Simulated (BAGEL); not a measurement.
**HF/STO-3G (density fitting with qzvpp-jkfit) run of CH3BN2O (SMILES C=NBN=O)**

Aim: the energy change on altering one bond length of CH3BN2O at HF/STO-3G (density fitting with qzvpp-jkfit), from 2 runs. 

The results are computed with BAGEL 1.2.2.

3 further runs of the same task are left out: 1 that didn't finish, 2 set aside as unsound or not needed.

### 1 The molecule

CH3BN2O: 8 atoms, total charge 0, spin state singlet. As SMILES, `C=NBN=O`. The shape is that of a GFN2-xTB optimisation. This is one conformer, not always the lowest.

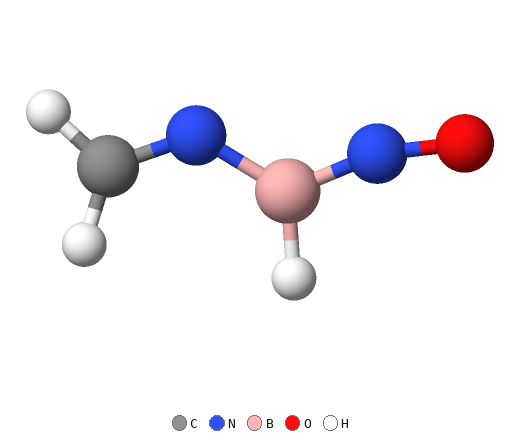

The structure, seen from a chosen angle (carbon grey, nitrogen blue, boron pink, oxygen red, hydrogen white).

### 2 The energy at HF/STO-3G (density fitting with qzvpp-jkfit)

File input.json:

```json
{ "bagel": [

{
  "title": "molecule",
  "basis": "sto-3g",
  "df_basis": "qzvpp-jkfit",
  "angstrom": true,
  "geometry": [
    { "atom": "C", "xyz": [    0.319470,   -0.008720,    1.650420 ] },
    { "atom": "N", "xyz": [   -0.267310,    0.359690,    0.607770 ] },
    { "atom": "B", "xyz": [   -0.100380,   -0.097370,   -0.746580 ] },
    { "atom": "N", "xyz": [   -0.656070,    0.424430,   -1.815630 ] },
    { "atom": "O", "xyz": [   -0.969040,    0.677910,   -2.940010 ] },
    { "atom": "H", "xyz": [    1.115730,   -0.760290,    1.710060 ] },
    { "atom": "H", "xyz": [    0.033620,    0.448660,    2.592600 ] },
    { "atom": "H", "xyz": [    0.523980,   -1.044320,   -1.058640 ] }
  ]
},
{ "title": "hf", "charge": 0 },
{ "title": "print", "file": "orbitals.molden", "orbitals": true }

]}
```

Launch:

```console
BAGEL_NUM_THREADS=1 BAGEL input.json > input.out
```

Standard output:

```text
* using 1 threads per process

  ===============================================================
  ===============================================================

  *** Geometry ***

  { "atom" : "C", "xyz" : [      0.603711,     -0.016478,      3.118842 ] },
  { "atom" : "N", "xyz" : [     -0.505143,      0.679716,      1.148519 ] },
  { "atom" : "B", "xyz" : [     -0.189691,     -0.184003,     -1.410832 ] },
  { "atom" : "N", "xyz" : [     -1.239793,      0.802056,     -3.431043 ] },
  { "atom" : "O", "xyz" : [     -1.831220,      1.281064,     -5.555814 ] },
  { "atom" : "H", "xyz" : [      2.108424,     -1.436740,      3.231545 ] },
  { "atom" : "H", "xyz" : [      0.063533,      0.847845,      4.899304 ] },
  { "atom" : "H", "xyz" : [      0.990179,     -1.973479,     -2.000540 ] },

  Number of auxiliary basis functions:      435

  Since a DF basis is specified, we compute 2- and 3-index integrals:
    o Being stored without compression. Storage requirement is 0.003 GB

  Number of basis functions:       28
  Number of electrons      :       36

    * METHOD: MOLECULE                             0.33

  *** RHF ***

  === Nuclear Repulsion ===
   137.9451178410

      * DIIS with orbital gradients will be used.

  === RHF iteration (sto-3g) ===
      0       -244.61893466          0.02126480           0.03
      1       -244.69973577          0.01217832           0.03
      2       -244.72629682          0.00212411           0.03
      3       -244.72858355          0.00085055           0.03
      4       -244.72882565          0.00033567           0.03
      5       -244.72888475          0.00009616           0.03
      6       -244.72888968          0.00003550           0.03
      7       -244.72889030          0.00001454           0.03
      8       -244.72889043          0.00000533           0.03
      9       -244.72889045          0.00000353           0.03
     10       -244.72889046          0.00000273           0.03
     11       -244.72889047          0.00000214           0.03
     12       -244.72889048          0.00000155           0.03
     13       -244.72889049          0.00000100           0.03
     14       -244.72889049          0.00000056           0.03
     15       -244.72889050          0.00000023           0.03
     16       -244.72889050          0.00000010           0.03
     17       -244.72889050          0.00000005           0.03
     18       -244.72889050          0.00000003           0.03
     19       -244.72889050          0.00000002           0.03
     20       -244.72889050          0.00000002           0.03
     21       -244.72889050          0.00000001           0.03
     22       -244.72889050          0.00000001           0.03
     23       -244.72889050          0.00000001           0.03
    * SCF iteration converged.

    * Permanent dipole moment:
           (   -0.321036,     0.243894,    -0.087815) a.u.

    * METHOD: HF                                   0.85

    * METHOD: PRINT                                0.00

  ===============================================================
```

Run time: 1.6 s. Hardware: 1 thread of Intel Xeon at 2.50GHz (Skylake/Cascade Lake), shared host.

### 3 The distorted shape, same level

File input.json:

```json
{ "bagel" : [

{
  "title" : "molecule",
  "basis" : "sto-3g",
  "df_basis" : "qzvpp-jkfit",
  "angstrom" : "true",
  "geometry" : [
    { "atom" : "C", "xyz" : [       0.269396,       0.128385,       2.056686 ] },
    { "atom" : "N", "xyz" : [      -0.317384,       0.496795,       1.014036 ] },
    { "atom" : "B", "xyz" : [      -0.100380,      -0.097370,      -0.746580 ] },
    { "atom" : "N", "xyz" : [      -0.656070,       0.424430,      -1.815630 ] },
    { "atom" : "O", "xyz" : [      -0.969040,       0.677910,      -2.940010 ] },
    { "atom" : "H", "xyz" : [       1.065656,      -0.623185,       2.116326 ] },
    { "atom" : "H", "xyz" : [      -0.016454,       0.585765,       2.998866 ] },
    { "atom" : "H", "xyz" : [       0.523980,      -1.044320,      -1.058640 ] }
  ]
},

{ "title" : "hf" },

{ "title" : "print", "file" : "orbitals.molden", "orbitals" : "true" }

]}
```

Launch:

```console
BAGEL_NUM_THREADS=1 BAGEL input.json > input.out
```

Standard output:

```text
* using 1 threads per process

  ===============================================================
  ===============================================================

  *** Geometry ***

  { "atom" : "C", "xyz" : [      0.509085,      0.242612,      3.886573 ] },
  { "atom" : "N", "xyz" : [     -0.599769,      0.938806,      1.916250 ] },
  { "atom" : "B", "xyz" : [     -0.189691,     -0.184003,     -1.410832 ] },
  { "atom" : "N", "xyz" : [     -1.239793,      0.802056,     -3.431043 ] },
  { "atom" : "O", "xyz" : [     -1.831220,      1.281064,     -5.555814 ] },
  { "atom" : "H", "xyz" : [      2.013798,     -1.177649,      3.999277 ] },
  { "atom" : "H", "xyz" : [     -0.031094,      1.106935,      5.667035 ] },
  { "atom" : "H", "xyz" : [      0.990179,     -1.973479,     -2.000540 ] },

  Number of auxiliary basis functions:      435

  Since a DF basis is specified, we compute 2- and 3-index integrals:
    o Being stored without compression. Storage requirement is 0.003 GB

  Number of basis functions:       28
  Number of electrons      :       36

    * METHOD: MOLECULE                             0.36

  *** RHF ***

  === Nuclear Repulsion ===
   130.0705939053

      * DIIS with orbital gradients will be used.

  === RHF iteration (sto-3g) ===
      0       -244.53846683          0.02391154           0.03
      1       -244.62312128          0.01456690           0.03
      2       -244.66063212          0.00227619           0.03
      3       -244.66330452          0.00064983           0.05
      4       -244.66353693          0.00032947           0.04
      5       -244.66358369          0.00008988           0.03
      6       -244.66358814          0.00002910           0.03
      7       -244.66358862          0.00001314           0.03
      8       -244.66358874          0.00000725           0.03
      9       -244.66358880          0.00000572           0.04
     10       -244.66358887          0.00000451           0.03
     11       -244.66358893          0.00000324           0.03
     12       -244.66358896          0.00000137           0.03
     13       -244.66358897          0.00000043           0.03
     14       -244.66358897          0.00000019           0.03
     15       -244.66358897          0.00000008           0.03
     16       -244.66358897          0.00000004           0.04
     17       -244.66358897          0.00000002           0.03
     18       -244.66358897          0.00000001           0.03
     19       -244.66358897          0.00000001           0.03
     20       -244.66358897          0.00000001           0.03
    * SCF iteration converged.

    * Permanent dipole moment:
           (   -0.291276,     0.299596,     0.262197) a.u.

    * METHOD: HF                                   0.92

    * METHOD: PRINT                                0.00

  ===============================================================
```

Run time: 1.8 s. Hardware: 1 thread of Intel Xeon at 2.50GHz (Skylake/Cascade Lake), shared host.

### 4 What came out

Level: HF/STO-3G (density fitting with qzvpp-jkfit).

| quantity | value |
| --- | --- |
| first shape: total energy | -244.72889 Eh |
| first shape: dipole moment | 1.05 D |
| first shape: HOMO energy | -8.05 eV |
| first shape: LUMO energy | 4.85 eV |
| first shape: HOMO–LUMO gap | 12.91 eV |
| distorted shape: total energy | -244.66359 Eh |
| distorted shape: dipole moment | 1.25 D |
| distorted shape: HOMO energy | -7.53 eV |
| distorted shape: LUMO energy | 4.14 eV |
| distorted shape: HOMO–LUMO gap | 11.67 eV |
| energy change with the N2–B3 bond stretched from 1.439 to 1.871 Å | 1.777 eV |

In words: With the N2–B3 bond stretched from 1.439 to 1.871 Å the energy rises by 1.78 eV (41 kcal/mol). The first shape isn't relaxed at this level, so the change isn't measured from a minimum. The minimal basis adds a large error of its own.
